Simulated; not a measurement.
# Ta3Re: a trial structure relaxed

Where does Ta3Re go from the start given, TiAl3 (D0_22) type (I4/mmm, No. 139)?

Method: DFT PBE, scalar-relativistic, plane waves, PAW.

### Step 1. Starting point

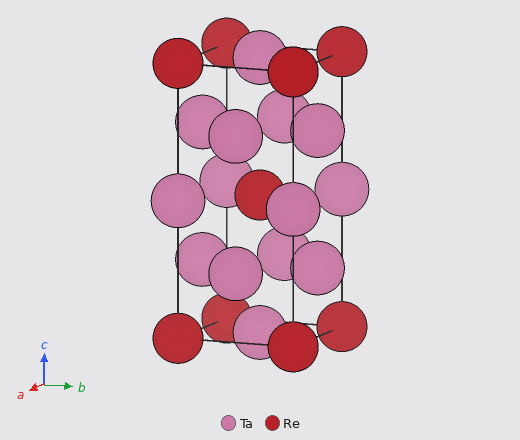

The starting structure, seen slightly off an axis (tantalum pink, rhenium red). Atoms on the faces are drawn again on the opposite ones. The cell drawn here is the conventional one.

Coordinates:

```xyz
4
Lattice="-1.9678 1.9678 4.3955 1.9678 -1.9678 4.3955 1.9678 1.9678 -4.3955" Properties=species:S:1:pos:R:3 pbc="T T T"
Ta    0.0000    0.0000    4.3955
Ta    1.9678    0.0000    2.1978
Ta    0.0000    1.9678    2.1978
Re    0.0000    0.0000    0.0000
```

### Step 2. Quick check of gap, pressure and forces

Input file input.yaml:

```yaml
crystal:
  lattice:
    - [-1.9677740634, 1.9677740634, 4.3955472586]
    - [1.9677740634, -1.9677740634, 4.3955472586]
    - [1.9677740634, 1.9677740634, -4.3955472586]
  atoms:
    - { symbol: Ta, position: [0.5, 0.5, 0.0] }
    - { symbol: Ta, position: [0.25, 0.75, 0.5] }
    - { symbol: Ta, position: [0.75, 0.25, 0.5] }
    - { symbol: Re, position: [0.0, 0.0, 0.0] }
basis:
  ecutwfc: 420
kpoints:
  mp_grid: { grid: [6, 6, 6] }
hamiltonian:
  xc: pbe
scf:
  occupations: { method: gaussian, width: 0.1 }
  lower_state_search: "off"
output:
  forces: true
  stress: true
  eigenvalues: true
```

Started as:

```console
dft run input.yaml --threads 1 --pin off --max-ram 2560MiB --backend cpu --events-out ev --progress --plain --runs-dir out
```

Log, cut to the lines that bear on the results:

```text
Warning: RAYON_NUM_THREADS=1 ignored (pool sized by the plan → 1); use --threads N
[...]
Pseudopotentials: kind: paw
Pseudopotential: Ta, paw, valence charge 13, recommended cutoff 420 eV (normal), Ta.paw
Pseudopotential: Re, paw, valence charge 15, recommended cutoff 420 eV (normal), Re.paw
Functional definition: PBE
[...]
Crystal: 4 atoms, lattice volume = 68.081 Å³
Basis set: ecut = 420 eV, 1363 PW (Γ), exchange–correlation on 72×72×72 points (8 copies of the dense FFT grid, shifted against one another)
Bands: 33, of which v1, the nominal top of the filled ones, is band 27 counted from 1 (26 counted from 0)
Symmetry: 16 space group operations
Space group: I4/mmm (ITA 139), of the structure as read, at distance tolerance 4.1e-5 Å
[...]
SCF converged after 6 iterations
Free energy (F): -40664.334535 eV
[...]
E sigma→0 (E₀):  -40664.323821 eV
Entropy (-TS):   -0.021429 eV (-5.357 meV/atom)
Fermi energy:    20.252225 eV
[...]
--- Forces (eV/Å), atoms counted from 1 ---
  atom   1  Ta     0.00000000     0.00000000     0.00000000
  atom   2  Ta     0.00000000     0.00000000     0.00000000
  atom   3  Ta     0.00000000     0.00000000     0.00000000
  atom   4  Re     0.00000000     0.00000000    -0.00000000
[...]
--- Stress (GPa, compression-positive) ---
        3.377296      -0.000000      -0.000000
       -0.000000       3.377296       0.000000
       -0.000000       0.000000      18.186257
  P = ⅓ Tr σ = 8.3136 GPa (83.136 kbar)
--- Band table (eV; the first three rows and the last of 30) ---
[...]
```

It took 3.6 s on 1 thread of Arm Neoverse V2, shared host; peak memory 0.36 GiB.

The probe gives pressure 8.3 GPa, largest force 0.00 eV/Å, gap on this mesh none (metal). With stress or forces this large, a rough relaxation on a coarse mesh goes ahead of the careful one.

(Part 1 of 3 ends here.)
